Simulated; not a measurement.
# States layer by layer in Mo₂COF MXene under V₂CO₂ MXene

The density of states of Mo₂COF MXene under V₂CO₂ MXene, projected onto the atoms of each layer (r²SCAN-D4, 18 × 18 k-points in the plane). Symbols along the top name the layers, the dashed line is the Fermi level. The brightest or darkest 1 % of values share one colour.

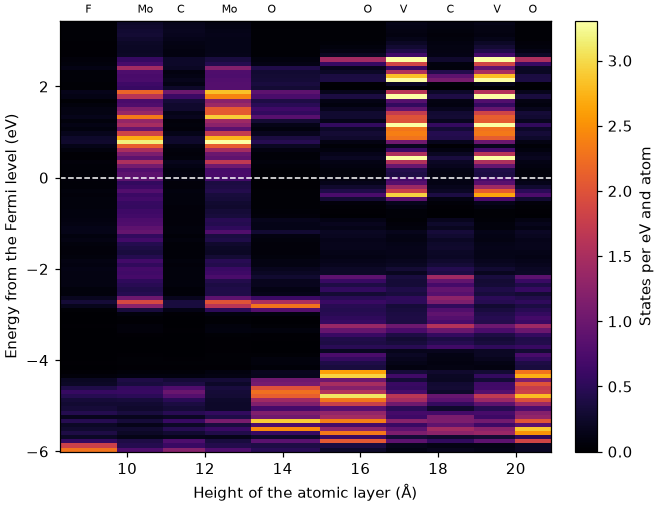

Within 1 eV of the Fermi level several layers, among them the Mo one at 10.5 Å, have the most states, 1.13 per eV and atom, and the F layer at 9.0 Å the fewest, 0.09. Only some of the empty bands were computed, so the map stops below the last of them and may lack states near its top. Both sheets share one cell in the plane, so at least one of them is strained.

The run (SCF, bands and DOS, r2SCAN-D4, spin-polarised, V2Mo2C2O3F, 10 atoms, k-mesh 18×18×1, cutoff 500 eV) took 82 s on 4 threads of Intel Xeon 6975P-C (Granite Rapids), shared host.
